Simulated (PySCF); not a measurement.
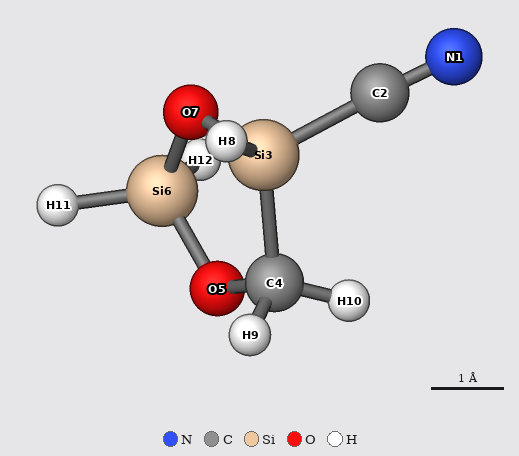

The input geometry (ball-and-stick view, seen at a tilt; atoms are numbered from 1 in the order of the input). Bond lengths as drawn: C–H 1.10 Å, C–N 1.16 Å, C–O 1.42 Å, C–Si 1.86 to 1.91 Å, H–Si 1.48 Å and O–Si 1.66 to 1.68 Å.

## Run report: C$_{2}$H$_{5}$NO$_{2}$Si$_{2}$, core-level calculation

System: C$_{2}$H$_{5}$NO$_{2}$Si$_{2}$.
Method: delta-SCF UKS SCAN, pcX-2 on the ionised atom, pcseg-1 elsewhere, non-relativistic (PySCF 2.14.0).

It belongs to a series of runs on one base structure; here: no relativity. Figures and captions count atoms from 1; the log counts them from 0 in places.

The input
```
{"job": {"kind": "xps", "x2c": false}, "charge": 0, "multiplicity": 1}
N     -3.147965     0.071312     1.140238
C     -2.123802     0.323925     0.657969
Si    -0.506970     0.703733    -0.177821
C     -0.043882    -0.675748    -1.420679
O      1.144781    -1.278092    -0.935177
Si     1.786620    -0.756360     0.519127
O      0.744514     0.505923     0.900668
H     -0.601476     2.090625    -0.693062
H      0.127487    -0.275194    -2.435135
H     -0.845606    -1.430000    -1.503180
H      3.172044    -0.253032     0.339740
H      1.725888    -1.816654     1.556776
```

The first line tells a small driver script what to run in PySCF; the rest is the geometry in Å.

Run as:
```bash
OMP_NUM_THREADS=1 python <driver script> task.json out
```

The program's output
```
ground state, core basis on atom 0 (N), 162 functions
  cycle   1  E = -863.14914279  |g| = 9.44e-01
  cycle   2  E = -862.53084462  |g| = 1.97e+00
  cycle   3  E = -863.30422019  |g| = 3.20e-01
  cycle   4  E = -863.31902112  |g| = 2.02e-01
  cycle   5  E = -863.32758971  |g| = 4.62e-02
  cycle   6  E = -863.32810671  |g| = 1.02e-02
  cycle   7  E = -863.32812488  |g| = 5.81e-03
  cycle   8  E = -863.32813072  |g| = 1.79e-03
  cycle   9  E = -863.32813205  |g| = 6.57e-04
  cycle  10  E = -863.32813360  |g| = 1.17e-04
  E(ground) = -863.40339273 Eh
hole in N 1s of atom 0
[... 140 cycles left out ...]
  cycle   2  E = -842.15968899  |g| = 2.26e+00
  cycle   3  E = -843.41364613  |g| = 6.17e-01
  cycle   4  E = -843.25776603  |g| = 7.86e-01
  cycle   5  E = -843.56156832  |g| = 1.43e-01
  cycle   6  E = -843.56860210  |g| = 8.02e-02
  cycle   7  E = -843.57109261  |g| = 1.64e-02
  cycle   8  E = -843.57121199  |g| = 4.87e-03
  cycle   9  E = -843.57122254  |g| = 1.74e-03
  cycle  10  E = -843.57122345  |g| = 7.24e-04
  cycle  11  E = -843.57122564  |g| = 1.47e-04
  E(ion) = -843.64557790 Eh   <S^2> = 0.7624   hole on atom = 1.000   binding energy = 538.155 eV
```

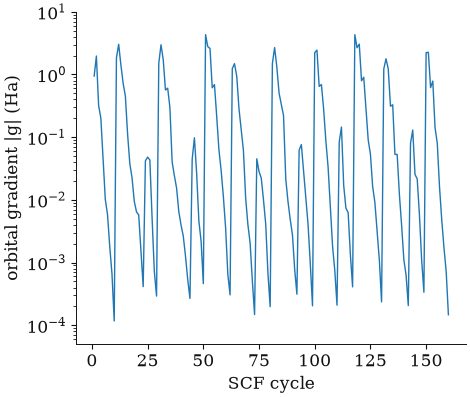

Convergence of the self-consistent field: orbital gradient |g| against the SCF cycle. All cycles printed in the log are drawn one after another.

Key numbers

```json
{"quantity": "outcome", "value": "converged"}
{"quantity": "hardware", "value": "1 CPU thread, shared host"}
{"quantity": "wall time", "value": "71 s"}
{"quantity": "peak memory", "value": "0.65 GiB"}
```

Hardware: one thread of Arm Neoverse V1. The machine was shared with other jobs.
